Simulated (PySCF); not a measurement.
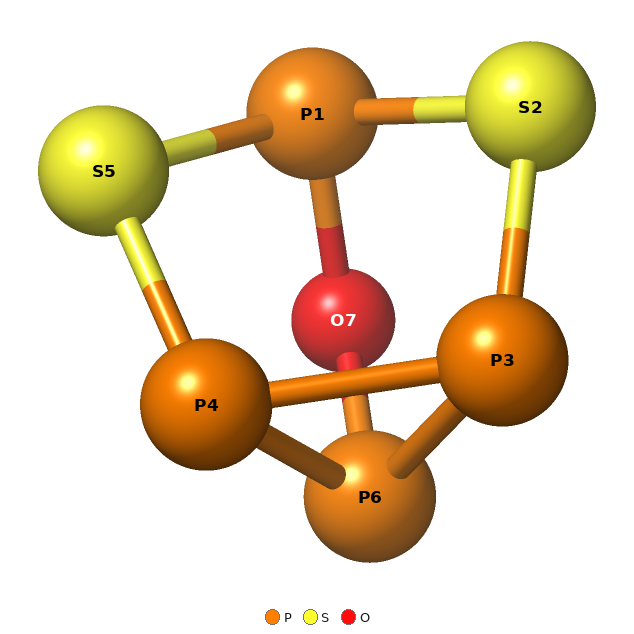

Computed geometry: PBE0-D3(BJ)/def2-SVP optimisation. No frequency run is at hand to confirm it as a minimum. Method: B3LYP/pcJ-1 indirect spin-spin coupling, non-relativistic, gas phase (PySCF 2.14.0). Isotopes: 17O, 31P, 33S.

Give the spin–spin coupling constants of these pairs, with the number of bonds between them: P1/O7, P1/S2, S2/P3, P6/O7, P1/P6, S2/O7, S2/P6, P4/O7, S5/P6.

```tsv
pair	bonds apart	J (Hz)
P1, O7	1	187.2
P1, S2	1	−67.3
S2, P3	1	−98.0
P6, O7	1	211.2
P1, P6	2	71.1
S2, O7	2	0.9
S2, P6	2	−3.7
P4, O7	2	−0.8
S5, P6	2	−3.7
```

Run time: the B3LYP/pcJ-1 indirect spin-spin coupling run behind this took 2.5 min of wall time on one thread of Intel Xeon at 2.5 GHz. Shared host.
